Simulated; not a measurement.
# C6H4F2 (1,2-difluorobenzene): BLYP/6-31G(d) (spherical functions)

Aim: the vertical ionisation energy of C6H4F2 (1,2-difluorobenzene) at BLYP/6-31G* (spherical functions), from 2 runs. 

Program for the calculation: unnamed code.

44 further runs of the same task are left out: 44 set aside as unsound or not needed. Runs told in other sessions of the task aren't counted.

### 1 The structure to begin with

C6H4F2: 12 atoms, total charge 0, spin state singlet. As SMILES, `Fc1ccccc1F`. Geometry: relaxed at PBE0-D4/def2-TZVP.

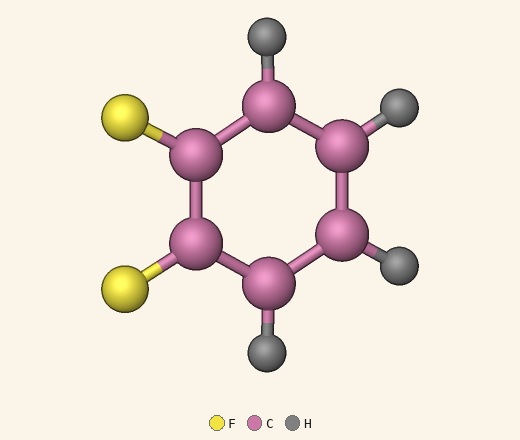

The structure, seen from a chosen angle (fluorine yellow, carbon pink, hydrogen grey).

### 2 The energy at BLYP/6-31G(d) (spherical functions)

Contents of job.yaml:

```yaml
crystal:
  periodic: [false, false, false]
  atoms:
    - {symbol: F, position_ang: [0.529800, -1.275780, 2.289700]}
    - {symbol: C, position_ang: [0.281210, -0.624590, 1.154620]}
    - {symbol: C, position_ang: [0.959140, 0.538320, 0.853380]}
    - {symbol: C, position_ang: [0.682690, 1.198640, -0.335280]}
    - {symbol: C, position_ang: [-0.266080, 0.692850, -1.210110]}
    - {symbol: C, position_ang: [-0.945740, -0.477280, -0.903200]}
    - {symbol: C, position_ang: [-0.667800, -1.130620, 0.279420]}
    - {symbol: F, position_ang: [-1.307580, -2.255390, 0.595380]}
    - {symbol: H, position_ang: [1.695040, 0.909930, 1.555870]}
    - {symbol: H, position_ang: [1.213360, 2.111870, -0.574460]}
    - {symbol: H, position_ang: [-0.482110, 1.207920, -2.137930]}
    - {symbol: H, position_ang: [-1.691930, -0.895860, -1.567390]}
basis:
  gaussian: {orbitals: 6-31G_st_-spherical.json}
hamiltonian: {xc: {name: BLYP}}
accuracy: high
output: {orbitals: {seedname: orbitals}}
```

The basis set 6-31G* is read from a file made from the Basis Set Exchange's data (not shown).

Run with:

```sh
$ dft run job.yaml --threads 1 --pin off --max-ram 3480MiB --events-out events.jsonl --progress --plain --runs-dir runs
```

The log of the run:

```text
Warning: RAYON_NUM_THREADS=1 ignored (pool sized by the plan → 1); use --threads N
Functional definition: BLYP
  name "BLYP"
  parameter beta = 0.0042
  parameter a = 0.04918
  parameter b = 0.132
  parameter c = 0.2533
  parameter d = 0.349
  exchange = b88_x(beta = beta)
  correlation = lyp_c(a = a, b = b, c = c, d = d)
2911 factors; integrals over basis functions are off by at most 7.6e-9 eV
mean field evaluation 1: about -11707.4312 eV, gradient 6.0e1 eV
mean field evaluation 2: about -11694.1202 eV, gradient 9.1e1 eV
mean field evaluation 4: about -11716.6124 eV, gradient 6.7e0 eV
mean field evaluation 8: about -11716.7150 eV, gradient 2.0e-1 eV
mean field evaluation 16: about -11716.7151 eV, gradient 2.3e-5 eV
mean field -11716.71506455 eV, -430.5813367475 hartree, gradient 2.3e-8 eV, S^2 0.000000; 0 other end points of the search recorded, 0 dependent functions left out
reference -11716.71511307 eV, -430.5813385305 hartree; 29, 29 occupied and 91, 91 virtual orbitals, 2911 factors
Total energy: -11716.71511307 eV, -430.5813385305 hartree
```

Run time: 7.8 s. Hardware: 1 thread of Intel Xeon 6975P-C (Granite Rapids), shared host; peak memory 0.43 GiB.

### 3 The doublet cation

Contents of in.yaml:

```yaml
crystal:
  periodic: [false, false, false]
  atoms:
    - {symbol: F, position_ang: [0.529800, -1.275780, 2.289700]}
    - {symbol: C, position_ang: [0.281210, -0.624590, 1.154620]}
    - {symbol: C, position_ang: [0.959140, 0.538320, 0.853380]}
    - {symbol: C, position_ang: [0.682690, 1.198640, -0.335280]}
    - {symbol: C, position_ang: [-0.266080, 0.692850, -1.210110]}
    - {symbol: C, position_ang: [-0.945740, -0.477280, -0.903200]}
    - {symbol: C, position_ang: [-0.667800, -1.130620, 0.279420]}
    - {symbol: F, position_ang: [-1.307580, -2.255390, 0.595380]}
    - {symbol: H, position_ang: [1.695040, 0.909930, 1.555870]}
    - {symbol: H, position_ang: [1.213360, 2.111870, -0.574460]}
    - {symbol: H, position_ang: [-0.482110, 1.207920, -2.137930]}
    - {symbol: H, position_ang: [-1.691930, -0.895860, -1.567390]}
basis:
  gaussian:
    orbitals: 6-31G_st_-spherical.json
total_charge: 1
magnetization:
  spin_polarized: true
  initial_magnetization: 1
hamiltonian:
  xc: {name: BLYP}
accuracy: high
output: {orbitals: {seedname: orbitals}}
```

The basis set 6-31G* is read from a file made from the Basis Set Exchange's data (not shown).

Run with:

```sh
$ dft run in.yaml --threads 1 --pin off --max-ram 3480MiB --events-out events.jsonl --progress --plain --runs-dir runs
```

The log of the run:

```text
Warning: RAYON_NUM_THREADS=1 ignored (pool sized by the plan → 1); use --threads N
[... 9 set-up lines as earlier in the session ...]
2910 factors; integrals over basis functions are off by at most 7.6e-9 eV
mean field evaluation 1: about -11697.7544 eV, gradient 4.7e1 eV
mean field evaluation 2: about -11690.2048 eV, gradient 5.9e1 eV
mean field evaluation 4: about -11707.8861 eV, gradient 6.9e0 eV
mean field evaluation 8: about -11708.1073 eV, gradient 4.0e-1 eV
mean field evaluation 16: about -11708.1080 eV, gradient 4.2e-4 eV
mean field evaluation 32: about -11707.9430 eV, gradient 7.5e-1 eV
mean field -11708.10802293 eV, -430.2650338019 hartree, gradient 7.6e-8 eV, S^2 0.754925; 3 other end points of the search recorded, 0 dependent functions left out
reference -11708.10806775 eV, -430.2650354490 hartree; 29, 28 occupied and 91, 92 virtual orbitals, 2910 factors
Total energy: -11708.10806775 eV, -430.2650354490 hartree
```

Run time: 16 s. Hardware: 1 thread of Intel Xeon 6975P-C (Granite Rapids), shared host; peak memory 0.51 GiB.

### 4 What came out

At BLYP/6-31G* (spherical functions):

| quantity | value |
| --- | --- |
| singlet C6H4F2: total energy | -430.58134 Eh |
| singlet C6H4F2: HOMO energy | -5.53 eV |
| singlet C6H4F2: LUMO energy | -0.76 eV |
| singlet C6H4F2: HOMO–LUMO gap | 4.77 eV |
| doublet cation: total energy | -430.26504 Eh |
| doublet cation: HOMO energy (highest over α and β) | -12.10 eV |
| doublet cation: LUMO energy (lowest over α and β) | -11.69 eV |
| doublet cation: ⟨S²⟩ | 0.755 |
| vertical ionisation energy (to the doublet cation) | 8.607 eV |

In words: The vertical ionisation energy comes to 8.61 eV (198 kcal/mol). −ε(HOMO) before ionisation, 5.53 eV, is 3.08 eV below this ionisation energy.
